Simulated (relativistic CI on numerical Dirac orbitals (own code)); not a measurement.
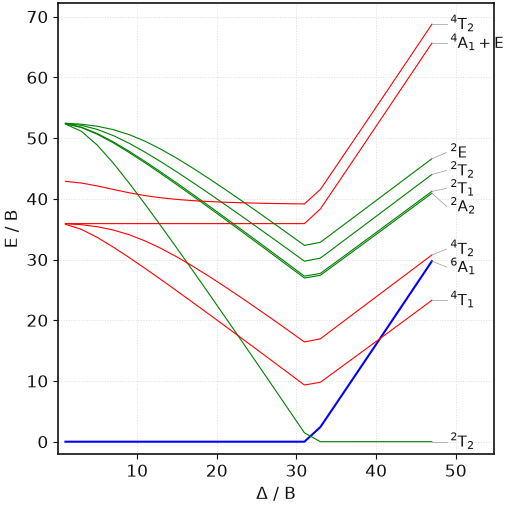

Term energies above the ground term against the cubic field splitting, with B = 710 cm⁻¹, C = 3,680 cm⁻¹. Parametric ligand-field model of a d shell (Racah B and C, crystal field, no spin-orbit coupling), computed by exact diagonalisation. Parity subscripts are left off.

**For which dⁿ configuration and site is this Tanabe–Sugano diagram drawn?**

d⁵ in an octahedral field (for d⁵ the octahedral and tetrahedral diagrams are the same). The ground state changes: ⁶A₁ from Δ/B = 1.00, then ²T₂ from Δ/B = 33.0. This is a change of spin, from S = 2.5 to S = 0.5, between Δ/B = 31.0 and Δ/B = 33.0. At Δ/B = 41.0 the lowest spin-allowed transitions from ²T₂ go to ²A₂ at 24,900 cm⁻¹ (401 nm), ²T₁ at 25,100 cm⁻¹ (398 nm) and ²T₂ at 27,000 cm⁻¹ (370 nm).
